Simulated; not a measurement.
**Run report: CH6FSn, molecular dynamics (part 1 of 4)**

CH6FSn, multiplicity 2, computed with UHF/def2-SVP.

It belongs to a series of runs on one base structure; here: dynamics from the highest image of the converged band. Figures and captions count atoms from 1; the log counts them from 0 in places.

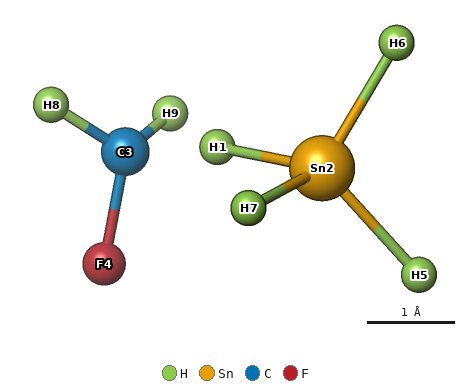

Figure 1. The input geometry (ball-and-stick view, seen at a tilt; atoms are numbered from 1 in the order of the input). Sticks mark near contacts. Bond lengths as drawn: C–F 1.33 Å, C–H 1.08 to 1.09 Å and H–Sn 1.71 to 1.87 Å.

The input:
```yaml
crystal:
  periodic: [false, false, false]
  atoms:
    - { symbol: H, position_ang: [-0.218594, -0.122159, -0.149014] }
    - { symbol: Sn, position_ang: [0.821114, 1.420574, 0.073091] }
    - { symbol: C, position_ang: [-0.955969, -1.53513, -0.142697] }
    - { symbol: F, position_ang: [-0.285075, -2.256241, 0.751313] }
    - { symbol: H, position_ang: [2.482798, 1.007004, 0.048467] }
    - { symbol: H, position_ang: [0.510399, 2.548854, -1.180684] }
    - { symbol: H, position_ang: [0.448267, 2.151579, 1.577283] }
    - { symbol: H, position_ang: [-1.967445, -1.308024, 0.177519] }
    - { symbol: H, position_ang: [-0.835295, -1.906358, -1.155177] }
magnetization:
  spin_polarized: true
  initial_magnetization: 1
basis:
  gaussian: { orbitals: def2-SVP }
hamiltonian:
  xc: hf
md:
  timestep: 0.5
  n_steps: 200
  ensemble: nve
  temperature: 100.0
  initial_velocities: maxwell_boltzmann
  seed: 3777
```

Machine: 2 threads of Intel Xeon @ 2.60GHz (Ice Lake), 24 GiB of memory available, shared host.

Command:
```bash
dft run input.yaml --threads 2 --pin off --max-ram 3072MiB --backend cpu --events-out ev --progress --plain --runs-dir out
```

The program's output:
```
Engine: dft, x86_64-unknown-linux-gnu
Functional definition: HF
  exchange = exact_x
  correlation = 0
1006 factors; integrals over basis functions are off by at most 3.5e-4 eV
mean field evaluation 1: about -9628.5997 eV, gradient 1.5e1 eV
mean field evaluation 2: about -9628.6841 eV, gradient 1.5e1 eV
mean field evaluation 4: about -9630.1678 eV, gradient 2.8e0 eV
mean field evaluation 8: about -9630.2756 eV, gradient 1.6e-1 eV
mean field -9630.27619213 eV, -353.9061224251 hartree, gradient 2.2e-5 eV, S^2 0.795712; 0 other end points of the search recorded, 0 dependent functions left out
the calculation of the forces begins
reference -9630.27619213 eV, -353.9061224251 hartree; 22, 21 occupied and 62, 63 virtual orbitals, 1006 factors
md step     0: t =     0.00 fs  T =   100.0 K  F+E_penalty+E_count = -9630.27619213 eV  E_kin = 0.090482 eV  conserved = -9630.18571013 eV  (49 SCF iters)
these checks for a lower state are left out or cut short: starts, cluster_reference, orbital_swaps, neighbouring_geometries, increment
1006 factors; integrals over basis functions are off by at most 3.5e-4 eV
mean field evaluation 16: about -9630.1660 eV, gradient 6.3e-1 eV
mean field -9630.27367217 eV, -353.9060298185 hartree, gradient 2.7e-5 eV, S^2 0.796168; 0 other end points of the search recorded, 0 dependent functions left out
the calculation of the forces begins
reference -9630.27367217 eV, -353.9060298185 hartree; 22, 21 occupied and 62, 63 virtual orbitals, 1006 factors
md step     1: t =     0.50 fs  T =    97.3 K  F+E_penalty+E_count = -9630.27367217 eV  E_kin = 0.087999 eV  conserved = -9630.18567298 eV  (34 SCF iters)
[... from here on the SCF iterations and repeated set-up lines of each step are left out, up to the last step ...]
md step     2: t =     1.00 fs  T =    89.6 K  F+E_penalty+E_count = -9630.26659051 eV  E_kin = 0.081039 eV  conserved = -9630.18555136 eV  (34 SCF iters)
md step     3: t =     1.50 fs  T =    79.0 K  F+E_penalty+E_count = -9630.25687475 eV  E_kin = 0.071488 eV  conserved = -9630.18538684 eV  (32 SCF iters)
md step     4: t =     2.00 fs  T =    68.4 K  F+E_penalty+E_count = -9630.24710000 eV  E_kin = 0.061857 eV  conserved = -9630.18524289 eV  (34 SCF iters)
md step     5: t =     2.50 fs  T =    60.0 K  F+E_penalty+E_count = -9630.23950774 eV  E_kin = 0.054332 eV  conserved = -9630.18517574 eV  (34 SCF iters)
md step     6: t =     3.00 fs  T =    55.2 K  F+E_penalty+E_count = -9630.23514928 eV  E_kin = 0.049945 eV  conserved = -9630.18520429 eV  (34 SCF iters)
md step     7: t =     3.50 fs  T =    53.4 K  F+E_penalty+E_count = -9630.23359489 eV  E_kin = 0.048293 eV  conserved = -9630.18530143 eV  (36 SCF iters)
md step     8: t =     4.00 fs  T =    53.0 K  F+E_penalty+E_count = -9630.23334350 eV  E_kin = 0.047932 eV  conserved = -9630.18541145 eV  (33 SCF iters)
md step     9: t =     4.50 fs  T =    52.2 K  F+E_penalty+E_count = -9630.23267349 eV  E_kin = 0.047193 eV  conserved = -9630.18548080 eV  (33 SCF iters)
md step    10: t =     5.00 fs  T =    49.7 K  F+E_penalty+E_count = -9630.23047345 eV  E_kin = 0.044991 eV  conserved = -9630.18548208 eV  (33 SCF iters)
md step    11: t =     5.50 fs  T =    45.6 K  F+E_penalty+E_count = -9630.22668408 eV  E_kin = 0.041264 eV  conserved = -9630.18541993 eV  (32 SCF iters)
md step    12: t =     6.00 fs  T =    40.8 K  F+E_penalty+E_count = -9630.22224188 eV  E_kin = 0.036919 eV  conserved = -9630.18532321 eV  (32 SCF iters)
md step    13: t =     6.50 fs  T =    36.9 K  F+E_penalty+E_count = -9630.21863773 eV  E_kin = 0.033407 eV  conserved = -9630.18523042 eV  (33 SCF iters)
md step    14: t =     7.00 fs  T =    35.5 K  F+E_penalty+E_count = -9630.21731399 eV  E_kin = 0.032139 eV  conserved = -9630.18517540 eV  (33 SCF iters)
md step    15: t =     7.50 fs  T =    37.5 K  F+E_penalty+E_count = -9630.21912834 eV  E_kin = 0.033952 eV  conserved = -9630.18517651 eV  (33 SCF iters)
md step    16: t =     8.00 fs  T =    42.9 K  F+E_penalty+E_count = -9630.22406170 eV  E_kin = 0.038831 eV  conserved = -9630.18523078 eV  (34 SCF iters)
md step    17: t =     8.50 fs  T =    50.8 K  F+E_penalty+E_count = -9630.23126459 eV  E_kin = 0.045951 eV  conserved = -9630.18531400 eV  (33 SCF iters)
md step    18: t =     9.00 fs  T =    59.7 K  F+E_penalty+E_count = -9630.23944193 eV  E_kin = 0.054056 eV  conserved = -9630.18538620 eV  (33 SCF iters)
md step    19: t =     9.50 fs  T =    68.6 K  F+E_penalty+E_count = -9630.24748692 eV  E_kin = 0.062085 eV  conserved = -9630.18540144 eV  (33 SCF iters)
md step    20: t =    10.00 fs  T =    77.2 K  F+E_penalty+E_count = -9630.25520622 eV  E_kin = 0.069887 eV  conserved = -9630.18531961 eV  (41 SCF iters)
md step    21: t =    10.50 fs  T =    87.1 K  F+E_penalty+E_count = -9630.26394215 eV  E_kin = 0.078824 eV  conserved = -9630.18511863 eV  (41 SCF iters)
md step    22: t =    11.00 fs  T =   101.8 K  F+E_penalty+E_count = -9630.27690587 eV  E_kin = 0.092104 eV  conserved = -9630.18480172 eV  (41 SCF iters)
md step    23: t =    11.50 fs  T =   126.8 K  F+E_penalty+E_count = -9630.29912562 eV  E_kin = 0.114734 eV  conserved = -9630.18439200 eV  (42 SCF iters)
md step    24: t =    12.00 fs  T =   169.3 K  F+E_penalty+E_count = -9630.33710209 eV  E_kin = 0.153185 eV  conserved = -9630.18391668 eV  (41 SCF iters)
md step    25: t =    12.50 fs  T =   237.7 K  F+E_penalty+E_count = -9630.39843315 eV  E_kin = 0.215036 eV  conserved = -9630.18339765 eV  (41 SCF iters)
md step    26: t =    13.00 fs  T =   341.1 K  F+E_penalty+E_count = -9630.49155355 eV  E_kin = 0.308659 eV  conserved = -9630.18289475 eV  (41 SCF iters)
md step    27: t =    13.50 fs  T =   488.9 K  F+E_penalty+E_count = -9630.62496984 eV  E_kin = 0.442323 eV  conserved = -9630.18264642 eV  (47 SCF iters)
md step    28: t =    14.00 fs  T =   686.1 K  F+E_penalty+E_count = -9630.80401143 eV  E_kin = 0.620753 eV  conserved = -9630.18325854 eV  (41 SCF iters)
md step    29: t =    14.50 fs  T =   924.8 K  F+E_penalty+E_count = -9631.02250405 eV  E_kin = 0.836802 eV  conserved = -9630.18570206 eV  (40 SCF iters)
md step    30: t =    15.00 fs  T =  1169.6 K  F+E_penalty+E_count = -9631.24927760 eV  E_kin = 1.058296 eV  conserved = -9630.19098170 eV  (42 SCF iters)
md step    31: t =    15.50 fs  T =  1343.1 K  F+E_penalty+E_count = -9631.41466092 eV  E_kin = 1.215234 eV  conserved = -9630.19942700 eV  (40 SCF iters)
md step    32: t =    16.00 fs  T =  1328.7 K  F+E_penalty+E_count = -9631.41064008 eV  E_kin = 1.202197 eV  conserved = -9630.20844324 eV  (41 SCF iters)
md step    33: t =    16.50 fs  T =  1029.6 K  F+E_penalty+E_count = -9631.14019218 eV  E_kin = 0.931622 eV  conserved = -9630.20857006 eV  (38 SCF iters)
md step    34: t =    17.00 fs  T =   519.8 K  F+E_penalty+E_count = -9630.65891378 eV  E_kin = 0.470283 eV  conserved = -9630.18863065 eV  (39 SCF iters)
md step    35: t =    17.50 fs  T =   148.0 K  F+E_penalty+E_count = -9630.29814934 eV  E_kin = 0.133938 eV  conserved = -9630.16421160 eV  (40 SCF iters)
md step    36: t =    18.00 fs  T =   258.6 K  F+E_penalty+E_count = -9630.40610914 eV  E_kin = 0.233998 eV  conserved = -9630.17211084 eV  (42 SCF iters)
md step    37: t =    18.50 fs  T =   745.0 K  F+E_penalty+E_count = -9630.87342442 eV  E_kin = 0.674077 eV  conserved = -9630.19934763 eV  (38 SCF iters)
md step    38: t =    19.00 fs  T =  1197.7 K  F+E_penalty+E_count = -9631.29435529 eV  E_kin = 1.083696 eV  conserved = -9630.21065951 eV  (38 SCF iters)
md step    39: t =    19.50 fs  T =  1374.4 K  F+E_penalty+E_count = -9631.44889155 eV  E_kin = 1.243558 eV  conserved = -9630.20533310 eV  (40 SCF iters)
md step    40: t =    20.00 fs  T =  1292.9 K  F+E_penalty+E_count = -9631.36579397 eV  E_kin = 1.169869 eV  conserved = -9630.19592465 eV  (38 SCF iters)
md step    41: t =    20.50 fs  T =  1072.0 K  F+E_penalty+E_count = -9631.15863240 eV  E_kin = 0.969945 eV  conserved = -9630.18868770 eV  (39 SCF iters)
md step    42: t =    21.00 fs  T =   817.1 K  F+E_penalty+E_count = -9630.92388044 eV  E_kin = 0.739302 eV  conserved = -9630.18457840 eV  (41 SCF iters)
md step    43: t =    21.50 fs  T =   590.8 K  F+E_penalty+E_count = -9630.71749512 eV  E_kin = 0.534590 eV  conserved = -9630.18290560 eV  (42 SCF iters)
md step    44: t =    22.00 fs  T =   418.7 K  F+E_penalty+E_count = -9630.56155483 eV  E_kin = 0.378815 eV  conserved = -9630.18274020 eV  (41 SCF iters)
md step    45: t =    22.50 fs  T =   302.4 K  F+E_penalty+E_count = -9630.45690697 eV  E_kin = 0.273624 eV  conserved = -9630.18328284 eV  (41 SCF iters)
md step    46: t =    23.00 fs  T =   232.6 K  F+E_penalty+E_count = -9630.39442530 eV  E_kin = 0.210432 eV  conserved = -9630.18399372 eV  (41 SCF iters)
md step    47: t =    23.50 fs  T =   196.9 K  F+E_penalty+E_count = -9630.36272964 eV  E_kin = 0.178155 eV  conserved = -9630.18457491 eV  (43 SCF iters)
md step    48: t =    24.00 fs  T =   185.3 K  F+E_penalty+E_count = -9630.35255495 eV  E_kin = 0.167662 eV  conserved = -9630.18489252 eV  (36 SCF iters)
md step    49: t =    24.50 fs  T =   192.2 K  F+E_penalty+E_count = -9630.35878168 eV  E_kin = 0.173871 eV  conserved = -9630.18491106 eV  (33 SCF iters)
md step    50: t =    25.00 fs  T =   217.0 K  F+E_penalty+E_count = -9630.38101528 eV  E_kin = 0.196367 eV  conserved = -9630.18464811 eV  (41 SCF iters)
md step    51: t =    25.50 fs  T =   264.4 K  F+E_penalty+E_count = -9630.42335047 eV  E_kin = 0.239199 eV  conserved = -9630.18415169 eV  (44 SCF iters)
md step    52: t =    26.00 fs  T =   342.8 K  F+E_penalty+E_count = -9630.49365034 eV  E_kin = 0.310133 eV  conserved = -9630.18351755 eV  (41 SCF iters)
md step    53: t =    26.50 fs  T =   463.2 K  F+E_penalty+E_count = -9630.60210204 eV  E_kin = 0.419133 eV  conserved = -9630.18296897 eV  (42 SCF iters)
md step    54: t =    27.00 fs  T =   635.5 K  F+E_penalty+E_count = -9630.75795361 eV  E_kin = 0.574979 eV  conserved = -9630.18297473 eV  (42 SCF iters)
md step    55: t =    27.50 fs  T =   860.4 K  F+E_penalty+E_count = -9630.96282863 eV  E_kin = 0.778545 eV  conserved = -9630.18428388 eV  (42 SCF iters)
md step    56: t =    28.00 fs  T =  1118.8 K  F+E_penalty+E_count = -9631.20011121 eV  E_kin = 1.012329 eV  conserved = -9630.18778260 eV  (41 SCF iters)
md step    57: t =    28.50 fs  T =  1357.5 K  F+E_penalty+E_count = -9631.42250366 eV  E_kin = 1.228277 eV  conserved = -9630.19422700 eV  (40 SCF iters)
md step    58: t =    29.00 fs  T =  1481.1 K  F+E_penalty+E_count = -9631.54337705 eV  E_kin = 1.340105 eV  conserved = -9630.20327186 eV  (41 SCF iters)
md step    59: t =    29.50 fs  T =  1369.6 K  F+E_penalty+E_count = -9631.44967700 eV  E_kin = 1.239274 eV  conserved = -9630.21040344 eV  (39 SCF iters)
md step    60: t =    30.00 fs  T =   967.6 K  F+E_penalty+E_count = -9631.07967791 eV  E_kin = 0.875508 eV  conserved = -9630.20417032 eV  (39 SCF iters)
md step    61: t =    30.50 fs  T =   445.5 K  F+E_penalty+E_count = -9630.58208244 eV  E_kin = 0.403061 eV  conserved = -9630.17902134 eV  (42 SCF iters)
md step    62: t =    31.00 fs  T =   203.0 K  F+E_penalty+E_count = -9630.34636451 eV  E_kin = 0.183643 eV  conserved = -9630.16272197 eV  (42 SCF iters)
md step    63: t =    31.50 fs  T =   464.3 K  F+E_penalty+E_count = -9630.60104328 eV  E_kin = 0.420100 eV  conserved = -9630.18094336 eV  (41 SCF iters)
md step    64: t =    32.00 fs  T =   979.2 K  F+E_penalty+E_count = -9631.09060529 eV  E_kin = 0.885977 eV  conserved = -9630.20462845 eV  (39 SCF iters)
md step    65: t =    32.50 fs  T =  1363.0 K  F+E_penalty+E_count = -9631.44249777 eV  E_kin = 1.233306 eV  conserved = -9630.20919177 eV  (38 SCF iters)
md step    66: t =    33.00 fs  T =  1470.2 K  F+E_penalty+E_count = -9631.53225075 eV  E_kin = 1.330289 eV  conserved = -9630.20196133 eV  (39 SCF iters)
md step    67: t =    33.50 fs  T =  1361.2 K  F+E_penalty+E_count = -9631.42537882 eV  E_kin = 1.231654 eV  conserved = -9630.19372472 eV  (41 SCF iters)
md step    68: t =    34.00 fs  T =  1145.7 K  F+E_penalty+E_count = -9631.22481178 eV  E_kin = 1.036651 eV  conserved = -9630.18816110 eV  (40 SCF iters)
md step    69: t =    34.50 fs  T =   906.5 K  F+E_penalty+E_count = -9631.00536292 eV  E_kin = 0.820177 eV  conserved = -9630.18518596 eV  (46 SCF iters)
md step    70: t =    35.00 fs  T =   689.3 K  F+E_penalty+E_count = -9630.80763857 eV  E_kin = 0.623712 eV  conserved = -9630.18392654 eV  (43 SCF iters)
md step    71: t =    35.50 fs  T =   513.8 K  F+E_penalty+E_count = -9630.64847655 eV  E_kin = 0.464883 eV  conserved = -9630.18359339 eV  (43 SCF iters)
md step    72: t =    36.00 fs  T =   385.0 K  F+E_penalty+E_count = -9630.53195424 eV  E_kin = 0.348339 eV  conserved = -9630.18361538 eV  (46 SCF iters)
md step    73: t =    36.50 fs  T =   302.6 K  F+E_penalty+E_count = -9630.45743143 eV  E_kin = 0.273765 eV  conserved = -9630.18366671 eV  (52 SCF iters)
md step    74: t =    37.00 fs  T =   265.8 K  F+E_penalty+E_count = -9630.42410189 eV  E_kin = 0.240489 eV  conserved = -9630.18361301 eV  (37 SCF iters)
md step    75: t =    37.50 fs  T =   275.7 K  F+E_penalty+E_count = -9630.43286113 eV  E_kin = 0.249437 eV  conserved = -9630.18342425 eV  (36 SCF iters)
md step    76: t =    38.00 fs  T =   335.5 K  F+E_penalty+E_count = -9630.48670031 eV  E_kin = 0.303565 eV  conserved = -9630.18313560 eV  (37 SCF iters)
md step    77: t =    38.50 fs  T =   450.1 K  F+E_penalty+E_count = -9630.59017246 eV  E_kin = 0.407290 eV  conserved = -9630.18288211 eV  (43 SCF iters)
md step    78: t =    39.00 fs  T =   623.9 K  F+E_penalty+E_count = -9630.74745405 eV  E_kin = 0.564478 eV  conserved = -9630.18297624 eV  (44 SCF iters)
md step    79: t =    39.50 fs  T =   855.5 K  F+E_penalty+E_count = -9630.95796157 eV  E_kin = 0.774037 eV  conserved = -9630.18392491 eV  (42 SCF iters)
md step    80: t =    40.00 fs  T =  1130.4 K  F+E_penalty+E_count = -9631.20919025 eV  E_kin = 1.022834 eV  conserved = -9630.18635674 eV  (42 SCF iters)
md step    81: t =    40.50 fs  T =  1410.9 K  F+E_penalty+E_count = -9631.46764625 eV  E_kin = 1.276645 eV  conserved = -9630.19100166 eV  (42 SCF iters)
md step    82: t =    41.00 fs  T =  1625.5 K  F+E_penalty+E_count = -9631.66920069 eV  E_kin = 1.470794 eV  conserved = -9630.19840682 eV  (39 SCF iters)
md step    83: t =    41.50 fs  T =  1667.4 K  F+E_penalty+E_count = -9631.71582376 eV  E_kin = 1.508699 eV  conserved = -9630.20712510 eV  (39 SCF iters)
md step    84: t =    42.00 fs  T =  1434.1 K  F+E_penalty+E_count = -9631.50734908 eV  E_kin = 1.297592 eV  conserved = -9630.20975694 eV  (42 SCF iters)
md step    85: t =    42.50 fs  T =   953.2 K  F+E_penalty+E_count = -9631.05680984 eV  E_kin = 0.862496 eV  conserved = -9630.19431381 eV  (39 SCF iters)
md step    86: t =    43.00 fs  T =   517.6 K  F+E_penalty+E_count = -9630.63626736 eV  E_kin = 0.468340 eV  conserved = -9630.16792704 eV  (39 SCF iters)
md step    87: t =    43.50 fs  T =   509.9 K  F+E_penalty+E_count = -9630.62858901 eV  E_kin = 0.461331 eV  conserved = -9630.16725752 eV  (40 SCF iters)
md step    88: t =    44.00 fs  T =   939.1 K  F+E_penalty+E_count = -9631.04309354 eV  E_kin = 0.849750 eV  conserved = -9630.19334357 eV  (39 SCF iters)
md step    89: t =    44.50 fs  T =  1428.9 K  F+E_penalty+E_count = -9631.50239819 eV  E_kin = 1.292938 eV  conserved = -9630.20946004 eV  (40 SCF iters)
md step    90: t =    45.00 fs  T =  1677.9 K  F+E_penalty+E_count = -9631.72547511 eV  E_kin = 1.518184 eV  conserved = -9630.20729118 eV  (42 SCF iters)
md step    91: t =    45.50 fs  T =  1650.2 K  F+E_penalty+E_count = -9631.69182396 eV  E_kin = 1.493151 eV  conserved = -9630.19867247 eV  (43 SCF iters)
md step    92: t =    46.00 fs  T =  1446.2 K  F+E_penalty+E_count = -9631.49977989 eV  E_kin = 1.308507 eV  conserved = -9630.19127293 eV  (40 SCF iters)
md step    93: t =    46.50 fs  T =  1173.1 K  F+E_penalty+E_count = -9631.24811409 eV  E_kin = 1.061453 eV  conserved = -9630.18666081 eV  (42 SCF iters)
md step    94: t =    47.00 fs  T =   904.2 K  F+E_penalty+E_count = -9631.00236111 eV  E_kin = 0.818146 eV  conserved = -9630.18421544 eV  (42 SCF iters)
md step    95: t =    47.50 fs  T =   680.2 K  F+E_penalty+E_count = -9630.79852712 eV  E_kin = 0.615429 eV  conserved = -9630.18309840 eV  (45 SCF iters)
md step    96: t =    48.00 fs  T =   520.4 K  F+E_penalty+E_count = -9630.65353394 eV  E_kin = 0.470833 eV  conserved = -9630.18270136 eV  (52 SCF iters)
md step    97: t =    48.50 fs  T =   432.2 K  F+E_penalty+E_count = -9630.57366229 eV  E_kin = 0.391029 eV  conserved = -9630.18263346 eV  (40 SCF iters)
md step    98: t =    49.00 fs  T =   417.2 K  F+E_penalty+E_count = -9630.56016376 eV  E_kin = 0.377488 eV  conserved = -9630.18267612 eV  (38 SCF iters)
md step    99: t =    49.50 fs  T =   474.8 K  F+E_penalty+E_count = -9630.61241320 eV  E_kin = 0.429639 eV  conserved = -9630.18277460 eV  (51 SCF iters)
md step   100: t =    50.00 fs  T =   603.1 K  F+E_penalty+E_count = -9630.72873341 eV  E_kin = 0.545705 eV  conserved = -9630.18302864 eV  (49 SCF iters)
md step   101: t =    50.50 fs  T =   797.2 K  F+E_penalty+E_count = -9630.90503428 eV  E_kin = 0.721364 eV  conserved = -9630.18366984 eV  (45 SCF iters)
md step   102: t =    51.00 fs  T =  1046.0 K  F+E_penalty+E_count = -9631.13151225 eV  E_kin = 0.946437 eV  conserved = -9630.18507485 eV  (45 SCF iters)
md step   103: t =    51.50 fs  T =  1325.5 K  F+E_penalty+E_count = -9631.38722136 eV  E_kin = 1.199364 eV  conserved = -9630.18785733 eV  (41 SCF iters)
md step   104: t =    52.00 fs  T =  1590.1 K  F+E_penalty+E_count = -9631.63165398 eV  E_kin = 1.438771 eV  conserved = -9630.19288291 eV  (40 SCF iters)
md step   105: t =    52.50 fs  T =  1761.4 K  F+E_penalty+E_count = -9631.79439758 eV  E_kin = 1.593767 eV  conserved = -9630.20063104 eV  (39 SCF iters)
md step   106: t =    53.00 fs  T =  1730.6 K  F+E_penalty+E_count = -9631.77462931 eV  E_kin = 1.565888 eV  conserved = -9630.20874113 eV  (40 SCF iters)
md step   107: t =    53.50 fs  T =  1413.7 K  F+E_penalty+E_count = -9631.48726656 eV  E_kin = 1.279167 eV  conserved = -9630.20809995 eV  (39 SCF iters)
```

Run time: the run behind this (9 atoms in its input) took 3.7 min on 2 threads of Intel Xeon at 2.6 GHz (Ice Lake). The machine was shared, so the time is rough. The program was a development build.
